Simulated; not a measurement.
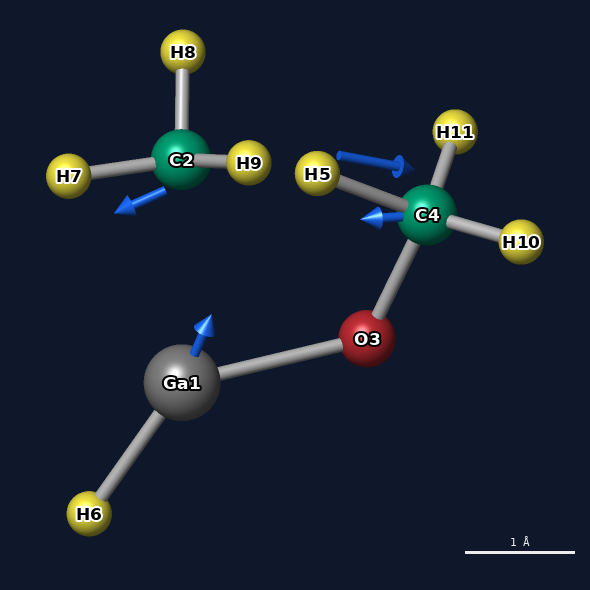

Arrows show the forces on the atoms, 0.2 Å of arrow for 1 eV/Å; forces under a tenth of the largest aren't drawn. Level of theory: PBE0-D4/def2-SVP.

> On which atom is the force largest, and how large is it?

On H5: 4.10 eV/Å.

> Which bond do the forces act along most?

C4–H5, now 1.304 Å: the forces pull its atoms together, so a first step downhill shortens it.

List the force components in the frame of the picture (x right, y up, z towards the viewer), in eV/Å.

| atom | Fx | Fy | Fz |
| --- | --- | --- | --- |
| Ga1 | 0.80 | 1.86 | 1.01 |
| C2 | −2.38 | −1.06 | 0.29 |
| O3 | −0.01 | −0.01 | −0.01 |
| C4 | −1.92 | −0.13 | 0.74 |
| H5 | 3.51 | −0.66 | −2.02 |
| H6 | 0.00 | 0.00 | 0.00 |
| H7 | −0.01 | −0.01 | 0.00 |
| H8 | −0.01 | 0.01 | 0.00 |
| H9 | 0.00 | 0.00 | 0.00 |
| H10 | 0.01 | −0.01 | 0.01 |
| H11 | 0.00 | 0.00 | −0.02 |

A run of the PBE0-D4/def2-SVP calculation behind this (11 atoms in its input) took 67 s on 4 threads of Intel Xeon Platinum 8375C. The host was shared, so the time is rough. The program was a development build.
